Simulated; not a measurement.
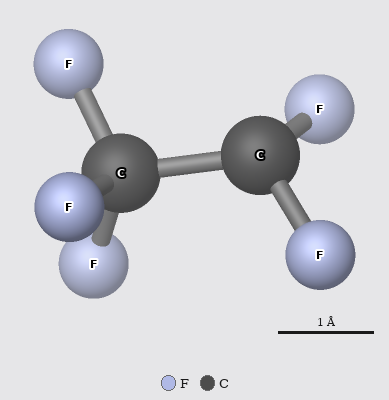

The structure as given in the input (ball-and-stick view, seen at a tilt).

# Geometry relaxation, with input and output: C2F5 (charge +1)

The run: geometry relaxation of C2F5, charge +1. Method and program: HF/3-21G, UHF.

The geometry was optimised with HF/3-21G. Figures and captions count atoms from 1; the log counts them from 0 in places.

**Output**
```
The last accepted step is kept in runs//last_step.txt (removed where the run ends without a failure and the disk answers)
Functional definition: HF
  name "HF"
  exchange = exact_x
  correlation = 0
751 factors; integrals over basis functions are off by at most 1.2e-4 eV
mean field evaluation 1: about -15484.0863 eV, gradient 4.5e1 eV
mean field evaluation 2: about -15484.0901 eV, gradient 4.5e1 eV
mean field evaluation 4: about -15492.7034 eV, gradient 3.3e0 eV
mean field evaluation 8: about -15492.7931 eV, gradient 7.1e-4 eV
mean field -15492.79308287 eV, -569.3496444031 hartree, gradient 2.7e-5 eV, S^2 0.000000; 0 other end points of the search recorded, 0 dependent functions left out
the calculation of the forces begins
reference -15492.79308287 eV, -569.3496444031 hartree; 28, 28 occupied and 35, 35 virtual orbitals, 751 factors
relax step   1: F+E_penalty+E_count = -15492.79308287 eV  Δ(F+E_penalty+E_count) = +0.000e0 eV  max|allowed force component| = 8.404e0 eV/Å  Δτ_max = 0.0000 Å  (36 SCF iters, accepted)
these checks for a lower state are left out or cut short: starts, cluster_reference, orbital_swaps, neighbouring_geometries, increment
751 factors; integrals over basis functions are off by at most 1.1e-4 eV
mean field evaluation 16: about -15494.0512 eV, gradient 2.1e-2 eV
mean field -15494.05118795 eV, -569.3958789119 hartree, gradient 1.9e-5 eV, S^2 0.000000; 0 other end points of the search recorded, 0 dependent functions left out
the calculation of the forces begins
reference -15494.05118795 eV, -569.3958789119 hartree; 28, 28 occupied and 35, 35 virtual orbitals, 751 factors
relax step   2: F+E_penalty+E_count = -15494.05118795 eV  Δ(F+E_penalty+E_count) = -1.258e0 eV  max|allowed force component| = 4.026e0 eV/Å  Δτ_max = 0.1972 Å  (37 SCF iters, accepted)
these checks for a lower state are left out or cut short: starts, cluster_reference, orbital_swaps, neighbouring_geometries, increment
751 factors; integrals over basis functions are off by at most 1.0e-4 eV
mean field -15494.19652270 eV, -569.4012198655 hartree, gradient 2.0e-5 eV, S^2 0.000000; 0 other end points of the search recorded, 0 dependent functions left out
the calculation of the forces begins
reference -15494.19652270 eV, -569.4012198655 hartree; 28, 28 occupied and 35, 35 virtual orbitals, 751 factors
relax step   3: F+E_penalty+E_count = -15494.19652270 eV  Δ(F+E_penalty+E_count) = -1.453e-1 eV  max|allowed force component| = 2.462e0 eV/Å  Δτ_max = 0.0702 Å  (31 SCF iters, accepted)
these checks for a lower state are left out or cut short: starts, cluster_reference, orbital_swaps, neighbouring_geometries, increment
751 factors; integrals over basis functions are off by at most 1.0e-4 eV
mean field -15494.20893045 eV, -569.4016758419 hartree, gradient 1.1e-5 eV, S^2 0.000000; 0 other end points of the search recorded, 0 dependent functions left out
the calculation of the forces begins
reference -15494.20893045 eV, -569.4016758419 hartree; 28, 28 occupied and 35, 35 virtual orbitals, 751 factors
relax step   4: F+E_penalty+E_count = -15494.20893045 eV  Δ(F+E_penalty+E_count) = -1.241e-2 eV  max|allowed force component| = 1.717e0 eV/Å  Δτ_max = 0.1997 Å  (31 SCF iters, accepted)
these checks for a lower state are left out or cut short: starts, cluster_reference, orbital_swaps, neighbouring_geometries, increment
751 factors; integrals over basis functions are off by at most 8.6e-5 eV
mean field evaluation 32: about -15494.2876 eV, gradient 5.1e-1 eV
mean field -15494.29695355 eV, -569.4049106313 hartree, gradient 2.4e-5 eV, S^2 0.000000; 0 other end points of the search recorded, 0 dependent functions left out
the calculation of the forces begins
reference -15494.29695355 eV, -569.4049106313 hartree; 28, 28 occupied and 35, 35 virtual orbitals, 751 factors
relax step   5: F+E_penalty+E_count = -15494.29695355 eV  Δ(F+E_penalty+E_count) = -8.802e-2 eV  max|allowed force component| = 9.277e-1 eV/Å  Δτ_max = 0.1454 Å  (31 SCF iters, accepted)
these checks for a lower state are left out or cut short: starts, cluster_reference, orbital_swaps, neighbouring_geometries, increment
751 factors; integrals over basis functions are off by at most 9.3e-5 eV
mean field -15494.33589820 eV, -569.4063418208 hartree, gradient 1.4e-5 eV, S^2 0.000000; 0 other end points of the search recorded, 0 dependent functions left out
the calculation of the forces begins
reference -15494.33589820 eV, -569.4063418208 hartree; 28, 28 occupied and 35, 35 virtual orbitals, 751 factors
relax step   6: F+E_penalty+E_count = -15494.33589820 eV  Δ(F+E_penalty+E_count) = -3.894e-2 eV  max|allowed force component| = 1.072e-1 eV/Å  Δτ_max = 0.0338 Å  (34 SCF iters, accepted)
these checks for a lower state are left out or cut short: starts, cluster_reference, orbital_swaps, neighbouring_geometries, increment
751 factors; integrals over basis functions are off by at most 9.3e-5 eV
mean field -15494.33620791 eV, -569.4063532022 hartree, gradient 1.4e-5 eV, S^2 0.000000; 0 other end points of the search recorded, 0 dependent functions left out
the calculation of the forces begins
reference -15494.33620791 eV, -569.4063532022 hartree; 28, 28 occupied and 35, 35 virtual orbitals, 751 factors
relax step   7: F+E_penalty+E_count = -15494.33620791 eV  Δ(F+E_penalty+E_count) = -3.097e-4 eV  max|allowed force component| = 1.813e-2 eV/Å  Δτ_max = 0.0037 Å  (27 SCF iters, accepted)
these checks for a lower state are left out or cut short: starts, cluster_reference, orbital_swaps, neighbouring_geometries, increment
751 factors; integrals over basis functions are off by at most 9.3e-5 eV
mean field -15494.33623748 eV, -569.4063542892 hartree, gradient 1.4e-5 eV, S^2 0.000000; 0 other end points of the search recorded, 0 dependent functions left out
the calculation of the forces begins
reference -15494.33623748 eV, -569.4063542892 hartree; 28, 28 occupied and 35, 35 virtual orbitals, 751 factors
relax step   8: F+E_penalty+E_count = -15494.33623748 eV  Δ(F+E_penalty+E_count) = -2.958e-5 eV  max|allowed force component| = 7.069e-3 eV/Å  Δτ_max = 0.0017 Å  (28 SCF iters, accepted)
751 factors; integrals over basis functions are off by at most 9.3e-5 eV
mean field evaluation 64: about -15494.3362 eV, gradient 1.4e-5 eV
```

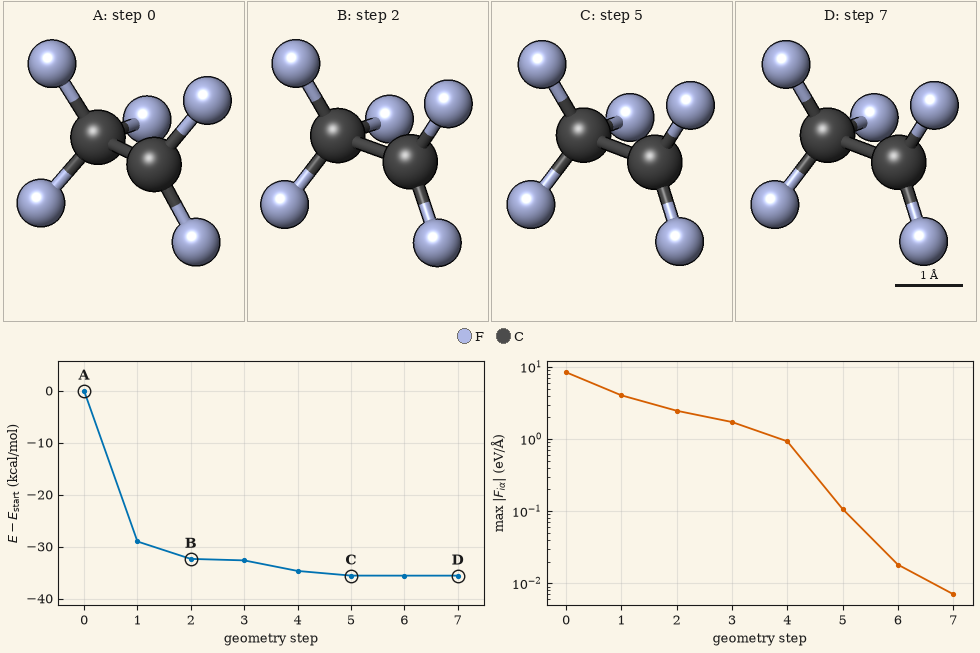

Frames of the relaxation (ball-and-stick view, seen at a tilt) above the curves, on which the letters mark them (the first geometry is step 0 here and step 1 in the log).

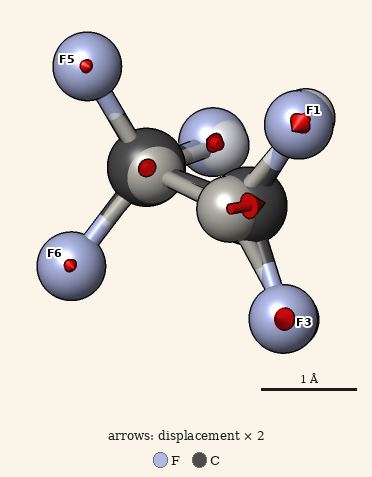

Start (faint) and end (solid) with the displacements as red arrows, magnified 2 times (ball-and-stick view, seen at a tilt). The two geometries are laid on each other by the best rigid fit. After 7 geometry steps the energy has fallen by 35.6 kcal/mol. The largest force component goes from 8.4 to 0.0071 eV/Å. The atom that moves furthest after the best rigid fit is C2 (0.25 Å). By element the largest moves are C 0.25 Å, F 0.16 Å. Among the contacts that change: C2–C4 1.489 → 1.583 Å, C2–F3 1.335 → 1.254 Å, C4–F5 1.340 → 1.316 Å, C4–F7 1.346 → 1.323 Å. Among the angles that change: F1–C2–C4 114.4° → 121.5°, C2–C4–F7 112.1° → 105.2°, F1–C2–F3 112.8° → 116.9°. (Atoms are counted from 1 in the order of the input.)

```
mean field -15494.33623748 eV, -569.4063542892 hartree, gradient 1.4e-5 eV, S^2 0.000000; 1 other end points of the search recorded, 0 dependent functions left out
the calculation of the forces begins
reference -15494.33623748 eV, -569.4063542892 hartree; 28, 28 occupied and 35, 35 virtual orbitals, 751 factors
Total energy: -15494.33623748 eV, -569.4063542892 hartree
Atom 0 at     1.556326    -0.793958     0.652716 Å, force     0.000611    -0.001868    -0.002255 eV/Å
Atom 1 at     0.321511    -0.623818     0.519788 Å, force    -0.001070     0.004074     0.000858 eV/Å
Atom 2 at    -0.430341    -1.417048     1.133705 Å, force    -0.000376    -0.002180    -0.002013 eV/Å
Atom 3 at    -0.261409     0.517530    -0.409289 Å, force     0.001178    -0.002293     0.001875 eV/Å
Atom 4 at     0.618172     1.496409    -0.393391 Å, force     0.005149     0.003070    -0.003926 eV/Å
Atom 5 at    -1.426087     0.855566     0.101968 Å, force    -0.007069    -0.000751    -0.000963 eV/Å
Atom 6 at    -0.378162    -0.034692    -1.605487 Å, force     0.001577    -0.000052     0.006424 eV/Å
Dipole moment:     0.236732    -0.450864     0.393642 e Å
```

**Trajectory as extended XYZ (Å, eV, eV/Å), 8 frames, from step=1 to step=8**
```
7
Properties=species:S:1:pos:R:3:forces:R:3 step=1 energy=-15492.79308
F     1.5802   -0.8342    0.5067   -3.4278   1.7739   2.1704
C     0.3158   -0.4576    0.7118    1.8471  -8.4042  -3.2597
F    -0.4870   -1.4826    1.0070    2.4439   3.6156   0.7495
C    -0.2249    0.4714   -0.3184   -2.1651   5.3088  -2.0652
F     0.5906    1.5282   -0.4377   -0.0468  -0.9028   0.4540
F    -1.4418    0.8912    0.0548    0.7133  -0.6644   0.2697
F    -0.3329   -0.1166   -1.5242    0.6354  -0.7268   1.6812
7
Properties=species:S:1:pos:R:3:forces:R:3 step=2 energy=-15494.05119
F     1.5927   -0.8240    0.5960   -3.3166   0.8728   0.1451
C     0.3108   -0.5676    0.5482    1.5699  -4.0264   1.2693
F    -0.4643   -1.4693    1.0939    2.0041   2.5419  -1.1427
C    -0.2525    0.5274   -0.3597   -0.6886   1.7040  -0.6364
F     0.6045    1.5400   -0.4235   -0.3456  -0.6267   0.2939
F    -1.4523    0.8953    0.0749    0.7148  -0.2946   0.0370
F    -0.3389   -0.1017   -1.5298    0.0618  -0.1711   0.0338
7
Properties=species:S:1:pos:R:3:forces:R:3 step=3 energy=-15494.19652
F     1.5800   -0.8105    0.6315   -2.3916   0.3893  -0.4572
C     0.3114   -0.6118    0.4936    1.1848  -1.8783   2.4616
F    -0.4475   -1.4465    1.1222    1.3404   1.5600  -1.3606
C    -0.2615    0.5395   -0.3811   -0.1605   0.3167  -0.2525
F     0.6111    1.5318   -0.4084   -0.3303  -0.4007   0.1292
F    -1.4464    0.8868    0.0902    0.5122  -0.1370  -0.0749
F    -0.3472   -0.0894   -1.5481   -0.1550   0.1500  -0.4457
7
Properties=species:S:1:pos:R:3:forces:R:3 step=4 energy=-15494.20893
F     1.5298   -0.7943    0.6972    1.7171   0.3508  -0.2015
C     0.3196   -0.6151    0.5231   -0.1096  -0.1069  -0.5902
F    -0.3922   -1.3971    1.1625   -1.5255  -0.6662   0.5835
C    -0.2567    0.4960   -0.4175   -0.3380   0.3387  -0.9570
F     0.6525    1.4513   -0.4071   -0.1781   0.3099   0.4735
F    -1.4323    0.7977    0.0982    0.1604   0.4158   0.3910
F    -0.4206    0.0615   -1.6564    0.2738  -0.6421   0.3006
7
Properties=species:S:1:pos:R:3:forces:R:3 step=5 energy=-15494.29695
F     1.5685   -0.7932    0.6527   -0.3691  -0.2994  -0.0639
C     0.3271   -0.6538    0.5039   -0.1736   0.9277   0.4848
F    -0.4397   -1.4230    1.1389    0.4045  -0.0568  -0.2512
C    -0.2670    0.5314   -0.4145    0.2025  -0.3723   0.3535
F     0.6051    1.5169   -0.3898    0.0137  -0.2632  -0.1382
F    -1.4262    0.8802    0.1024    0.0748  -0.2440  -0.1528
F    -0.3678   -0.0585   -1.5936   -0.1527   0.3079  -0.2321
7
Properties=species:S:1:pos:R:3:forces:R:3 step=6 energy=-15494.33590
F     1.5579   -0.7948    0.6559   -0.1072   0.0233  -0.0308
C     0.3218   -0.6250    0.5192    0.0432  -0.0781   0.0776
F    -0.4297   -1.4181    1.1371    0.0526   0.0735  -0.0696
C    -0.2620    0.5176   -0.4117    0.0040  -0.0003   0.0160
F     0.6181    1.4960   -0.3934    0.0052  -0.0043  -0.0058
F    -1.4259    0.8553    0.1019   -0.0039  -0.0071  -0.0036
F    -0.3802   -0.0310   -1.6089    0.0061  -0.0070   0.0162
7
Properties=species:S:1:pos:R:3:forces:R:3 step=7 energy=-15494.33621
F     1.5565   -0.7939    0.6535    0.0021  -0.0021  -0.0036
C     0.3217   -0.6243    0.5198   -0.0045   0.0105  -0.0050
F    -0.4301   -1.4170    1.1345   -0.0019  -0.0034  -0.0026
C    -0.2615    0.5173   -0.4101    0.0043   0.0002   0.0181
F     0.6182    1.4961   -0.3932    0.0084   0.0035  -0.0061
F    -1.4258    0.8553    0.1021   -0.0106  -0.0025  -0.0015
F    -0.3788   -0.0335   -1.6065    0.0021  -0.0062   0.0007
7
Properties=species:S:1:pos:R:3:forces:R:3 step=8 energy=-15494.33624
F     1.5563   -0.7940    0.6527    0.0006  -0.0019  -0.0023
C     0.3215   -0.6238    0.5198   -0.0011   0.0041   0.0009
F    -0.4303   -1.4170    1.1337   -0.0004  -0.0022  -0.0020
C    -0.2614    0.5175   -0.4093    0.0012  -0.0023   0.0019
F     0.6182    1.4964   -0.3934    0.0051   0.0031  -0.0039
F    -1.4261    0.8556    0.1020   -0.0071  -0.0008  -0.0010
F    -0.3782   -0.0347   -1.6055    0.0016  -0.0001   0.0064
```

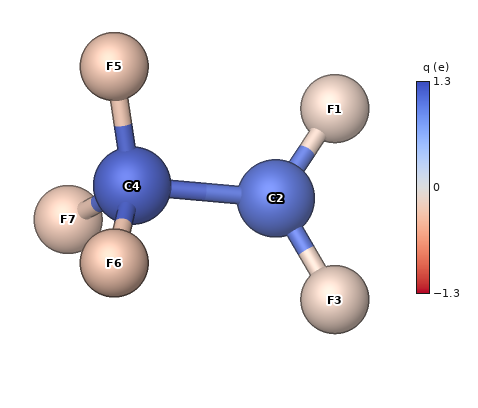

Mulliken charges, as the colour of each atom (ball-and-stick view, seen at a tilt; atoms are numbered from 1 in the order of the input). By element: F −0.30 to −0.20 and C +1.10 to +1.20 e.

This output came from the following input.

**Input file**
```yaml
crystal:
  periodic: [false, false, false]
  atoms:
    - {symbol: F, position_ang: [1.580187, -0.834182, 0.506716]}
    - {symbol: C, position_ang: [0.315837, -0.457552, 0.711784]}
    - {symbol: F, position_ang: [-0.487003, -1.482623, 1.007034]}
    - {symbol: C, position_ang: [-0.224938, 0.471430, -0.318352]}
    - {symbol: F, position_ang: [0.590617, 1.528244, -0.437743]}
    - {symbol: F, position_ang: [-1.441825, 0.891226, 0.054759]}
    - {symbol: F, position_ang: [-0.332866, -0.116553, -1.524188]}
basis:
  gaussian:
    orbitals: 3-21G.json
total_charge: 1
magnetization:
  spin_polarized: true
hamiltonian:
  xc: hf
relax: {}
```

Command:
```bash
dft run molecule.yaml --threads 1 --pin off --max-ram 3480MiB --events-out events.jsonl --progress --plain --runs-dir runs
```

**Key numbers**

```csv
quantity,value
outcome,converged
total energy,−569.406354 hartree
basis functions,63
largest force,0.007 eV/Å
SCF solution under orbital rotations,stable
hardware,"1 thread of Arm Neoverse V1, 112 GiB of memory available, shared host"
wall time,12 s
peak memory,0.15 GiB
```
